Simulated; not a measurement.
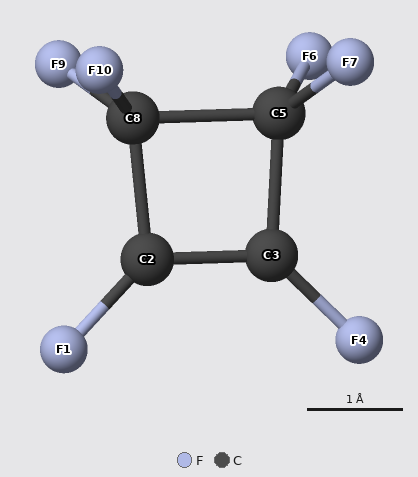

Fig. 1: The input geometry (ball-and-stick view, seen at a tilt; atoms are numbered from 1 in the order of the input). Bond lengths as drawn: C–C 1.33 to 1.57 Å and C–F 1.30 to 1.34 Å.

## Geometry relaxation of C4F6

The run: geometry relaxation of C4F6, SMILES FC1=C(F)C(F)(F)C1(F)F. Method and program: r2SCAN/def2-SVP, RKS.

The geometry comes from this level: PBE0-D4/def2-TZVP. Figures and captions count atoms from 1; the log counts them from 0 in places.

**Input file**
```yaml
crystal:
  periodic: [false, false, false]
  atoms:
    - symbol: F
      position_ang: [-0.072120, -2.316230, 0.763630]
    - symbol: C
      position_ang: [-0.087540, -1.109800, 0.277030]
    - symbol: C
      position_ang: [-0.606330, -0.538520, -0.811440]
    - symbol: F
      position_ang: [-1.305940, -0.957560, -1.825060]
    - symbol: C
      position_ang: [-0.097240, 0.828870, -0.479530]
    - symbol: F
      position_ang: [-1.021680, 1.768480, -0.236800]
    - symbol: F
      position_ang: [0.801770, 1.353470, -1.323900]
    - symbol: C
      position_ang: [0.512470, 0.157580, 0.799350]
    - symbol: F
      position_ang: [0.026610, 0.614420, 1.961950]
    - symbol: F
      position_ang: [1.849980, 0.199290, 0.874760]
basis:
  gaussian:
    orbitals: def2-SVP
hamiltonian:
  xc: r2scan
relax: {}
```

Launched with:
```bash
dft run job.yaml --threads 8 --pin off --max-ram 17400MiB --events-out events.jsonl --progress --plain --runs-dir runs
```

**The program's output**
```
The last accepted step is kept in runs//last_step.txt (removed where the run ends without a failure and the disk answers)
Functional definition: r2SCAN
  name "r2SCAN"
  parameter k0 = 0.174
  parameter k1 = 0.065
  parameter a1 = 4.9479
  exchange = r2scan_x(k0 = k0, k1 = k1, a1 = a1)
  correlation = r2scan_c
1520 factors; their error is unknown
mean field evaluation 1: about -20419.2522 eV, gradient 4.1e1 eV
mean field evaluation 2: about -20419.3238 eV, gradient 4.3e1 eV
mean field evaluation 4: about -20422.0346 eV, gradient 1.5e0 eV
mean field evaluation 8: about -20421.9188 eV, gradient 5.4e-2 eV
mean field evaluation 16: about -20421.9188 eV, gradient 4.6e-5 eV
mean field -20421.91877967 eV, -750.4916726790 hartree, gradient 4.6e-5 eV, S^2 0.000000; 0 other end points of the search recorded, 0 dependent functions left out
the calculation of the forces begins
reference -20421.91878363 eV, -750.4916728247 hartree; 39, 39 occupied and 101, 101 virtual orbitals, 1520 factors
relax step   1: F+E_penalty+E_count = -20421.91877967 eV  Δ(F+E_penalty+E_count) = +0.000e0 eV  max|allowed force component| = 4.927e-1 eV/Å  Δτ_max = 0.0000 Å  (27 SCF iters, accepted)
these checks for a lower state are left out or cut short: starts, cluster_reference, orbital_swaps, neighbouring_geometries, increment
1520 factors; their error is unknown
mean field -20421.93299594 eV, -750.4921951176 hartree, gradient 1.2e-5 eV, S^2 0.000000; 0 other end points of the search recorded, 0 dependent functions left out
the calculation of the forces begins
reference -20421.93299991 eV, -750.4921952634 hartree; 39, 39 occupied and 101, 101 virtual orbitals, 1520 factors
relax step   2: F+E_penalty+E_count = -20421.93299594 eV  Δ(F+E_penalty+E_count) = -1.422e-2 eV  max|allowed force component| = 1.349e-1 eV/Å  Δτ_max = 0.0117 Å  (32 SCF iters, accepted)
these checks for a lower state are left out or cut short: starts, cluster_reference, orbital_swaps, neighbouring_geometries, increment
1520 factors; their error is unknown
mean field -20421.93462761 eV, -750.4922550804 hartree, gradient 1.2e-5 eV, S^2 0.000000; 0 other end points of the search recorded, 0 dependent functions left out
the calculation of the forces begins
reference -20421.93463158 eV, -750.4922552262 hartree; 39, 39 occupied and 101, 101 virtual orbitals, 1520 factors
relax step   3: F+E_penalty+E_count = -20421.93462761 eV  Δ(F+E_penalty+E_count) = -1.632e-3 eV  max|allowed force component| = 1.862e-2 eV/Å  Δτ_max = 0.0050 Å  (32 SCF iters, accepted)
these checks for a lower state are left out or cut short: starts, cluster_reference, orbital_swaps, neighbouring_geometries, increment
1520 factors; their error is unknown
mean field evaluation 32: about -20422.0558 eV, gradient 3.5e-4 eV
mean field -20421.93464447 eV, -750.4922556999 hartree, gradient 1.2e-5 eV, S^2 0.000000; 0 other end points of the search recorded, 0 dependent functions left out
the calculation of the forces begins
reference -20421.93464844 eV, -750.4922558457 hartree; 39, 39 occupied and 101, 101 virtual orbitals, 1520 factors
relax step   4: F+E_penalty+E_count = -20421.93464447 eV  Δ(F+E_penalty+E_count) = -1.686e-5 eV  max|allowed force component| = 4.567e-3 eV/Å  Δτ_max = 0.0006 Å  (32 SCF iters, accepted)
```

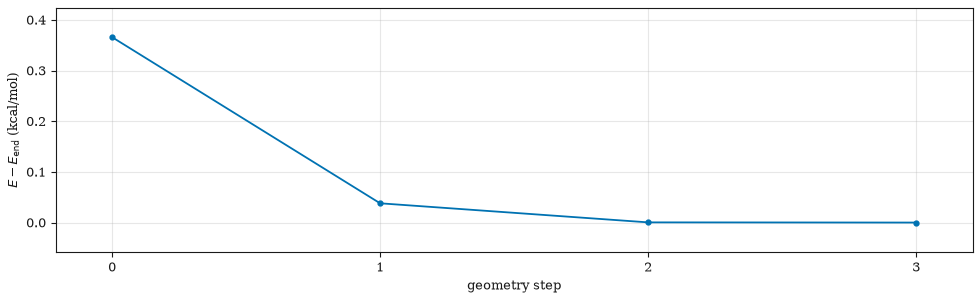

Fig. 2: Progress of the relaxation, step by step (the first geometry is step 0 here and step 1 in the log).

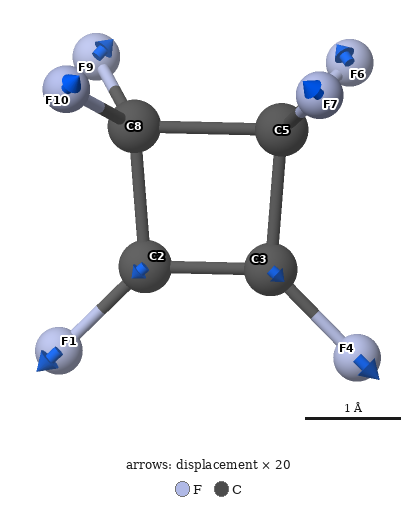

Fig. 3: The starting structure with the displacements as blue arrows, magnified 20 times (ball-and-stick view, seen at a tilt). The two geometries are laid on each other by the best rigid fit. The largest moves after the best rigid fit, 0.017 Å, are those of F1 and F4. Largest moves by element: F 0.017 Å, C 0.010 Å. Among the contacts that change: C2–C3 1.334 → 1.349 Å, C2–C8 1.496 → 1.504 Å, C3–F4 1.301 → 1.308 Å, C5–F6 1.340 → 1.346 Å. Over 3 geometry steps the energy falls by 0.37 kcal/mol. Largest force component: 0.49 eV/Å at the start, 0.0046 eV/Å at the end. (Atoms are counted from 1 in the order of the input.)

```
1520 factors; their error is unknown
mean field -20421.93464447 eV, -750.4922556999 hartree, gradient 1.2e-5 eV, S^2 0.000000; 1 other end points of the search recorded, 0 dependent functions left out
the calculation of the forces begins
reference -20421.93464844 eV, -750.4922558457 hartree; 39, 39 occupied and 101, 101 virtual orbitals, 1520 factors
Total energy: -20421.93464844 eV, -750.4922558457 hartree
Atom 0 at    -0.071714    -2.331596     0.770061 Å, force    -0.002067     0.000728    -0.003754 eV/Å
Atom 1 at    -0.087108    -1.118814     0.281126 Å, force     0.000799    -0.001319     0.001823 eV/Å
Atom 2 at    -0.611669    -0.541213    -0.819341 Å, force    -0.001049     0.000724    -0.002014 eV/Å
Atom 3 at    -1.314967    -0.962637    -1.838119 Å, force     0.001174    -0.002851     0.003065 eV/Å
Atom 4 at    -0.096753     0.829808    -0.479120 Å, force     0.002689    -0.000083     0.004567 eV/Å
Atom 5 at    -1.021401     1.773979    -0.224236 Å, force     0.000723    -0.000722     0.000112 eV/Å
Atom 6 at     0.814108     1.356187    -1.318555 Å, force    -0.000444    -0.000486     0.000813 eV/Å
Atom 7 at     0.512823     0.158630     0.799589 Å, force    -0.001034     0.004036    -0.003281 eV/Å
Atom 8 at     0.020593     0.626762     1.961465 Å, force     0.000177    -0.000153    -0.001028 eV/Å
Atom 9 at     1.856069     0.208896     0.867120 Å, force    -0.000968     0.000125    -0.000303 eV/Å
Dipole moment:    -0.106145    -0.252162    -0.081756 e Å
```

**Trajectory as extended XYZ (Å, eV, eV/Å), 4 frames, from step=1 to step=4**
```
10
Properties=species:S:1:pos:R:3:forces:R:3 step=1 energy=-20421.91878
F    -0.0721   -2.3162    0.7636    0.0015  -0.3747   0.1456
C    -0.0875   -1.1098    0.2770    0.2440  -0.2195   0.4927
C    -0.6063   -0.5385   -0.8114   -0.2154   0.2866  -0.4709
F    -1.3059   -0.9576   -1.8251   -0.2164  -0.1352  -0.3111
C    -0.0972    0.8289   -0.4795    0.0296  -0.0076   0.0516
F    -1.0217    1.7685   -0.2368   -0.2150   0.1788   0.1321
F     0.8018    1.3535   -1.3239    0.2602   0.0707  -0.1515
C     0.5125    0.1576    0.7994   -0.0158   0.0413  -0.0403
F     0.0266    0.6144    1.9620   -0.1741   0.1339   0.2176
F     1.8500    0.1993    0.8748    0.3013   0.0257  -0.0658
10
Properties=species:S:1:pos:R:3:forces:R:3 step=2 energy=-20421.93300
F    -0.0712   -2.3265    0.7691   -0.0048  -0.1155   0.0360
C    -0.0871   -1.1160    0.2801    0.0624  -0.0737   0.1327
C    -0.6101   -0.5402   -0.8171   -0.0652   0.0669  -0.1349
F    -1.3122   -0.9599   -1.8347   -0.0647  -0.0496  -0.0896
C    -0.0975    0.8292   -0.4801    0.0352  -0.0001   0.0587
F    -1.0213    1.7723   -0.2286   -0.0785   0.0572   0.0436
F     0.8098    1.3555   -1.3203    0.0884   0.0191  -0.0559
C     0.5127    0.1573    0.7999   -0.0132   0.0528  -0.0415
F     0.0229    0.6226    1.9616   -0.0633   0.0404   0.0750
F     1.8539    0.2058    0.8699    0.1037   0.0025  -0.0242
10
Properties=species:S:1:pos:R:3:forces:R:3 step=3 energy=-20421.93463
F    -0.0714   -2.3314    0.7705   -0.0038  -0.0005  -0.0062
C    -0.0871   -1.1187    0.2811    0.0021  -0.0086   0.0068
C    -0.6116   -0.5412   -0.8193   -0.0057   0.0001  -0.0096
F    -1.3149   -0.9621   -1.8383    0.0011  -0.0059   0.0041
C    -0.0970    0.8297   -0.4794    0.0115   0.0015   0.0186
F    -1.0215    1.7740   -0.2245   -0.0025  -0.0007   0.0011
F     0.8139    1.3562   -1.3187    0.0018  -0.0017  -0.0014
C     0.5128    0.1583    0.7997   -0.0034   0.0178  -0.0123
F     0.0208    0.6265    1.9616   -0.0027  -0.0005   0.0007
F     1.8560    0.2087    0.8674    0.0016  -0.0015  -0.0018
10
Properties=species:S:1:pos:R:3:forces:R:3 step=4 energy=-20421.93464
F    -0.0717   -2.3316    0.7701   -0.0021   0.0007  -0.0038
C    -0.0871   -1.1188    0.2811    0.0008  -0.0013   0.0018
C    -0.6117   -0.5412   -0.8193   -0.0010   0.0007  -0.0020
F    -1.3150   -0.9626   -1.8381    0.0012  -0.0029   0.0031
C    -0.0968    0.8298   -0.4791    0.0027  -0.0001   0.0046
F    -1.0214    1.7740   -0.2242    0.0007  -0.0007   0.0001
F     0.8141    1.3562   -1.3186   -0.0004  -0.0005   0.0008
C     0.5128    0.1586    0.7996   -0.0010   0.0040  -0.0033
F     0.0206    0.6268    1.9615    0.0002  -0.0002  -0.0010
F     1.8561    0.2089    0.8671   -0.0010   0.0001  -0.0003
```

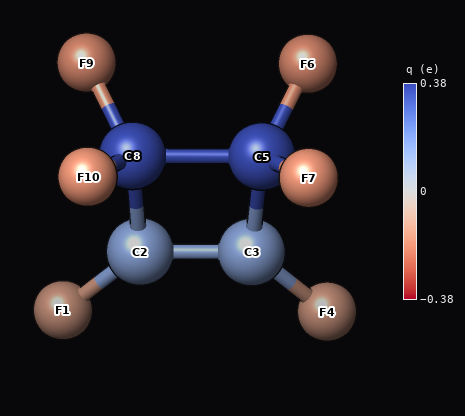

Fig. 4: Mulliken charges, as the colour of each atom (ball-and-stick view, seen at a tilt; atoms are numbered from 1 in the order of the input). By element: F −0.19 to −0.13 and C +0.14 to +0.36 e.

**Summary**

| quantity | value |
| --- | --- |
| outcome | converged |
| total energy | −750.492256 hartree |
| basis functions | 140 |
| largest force | 0.005 eV/Å |
| SCF solution under orbital rotations | stable |
| dipole moment | 1.37 D |
| hardware | 8 threads of AMD EPYC (Zen 5), 64 GiB of memory available, shared host |
| wall time | 3.3 s (CPU time 22 s) |
| peak memory | 0.27 GiB |
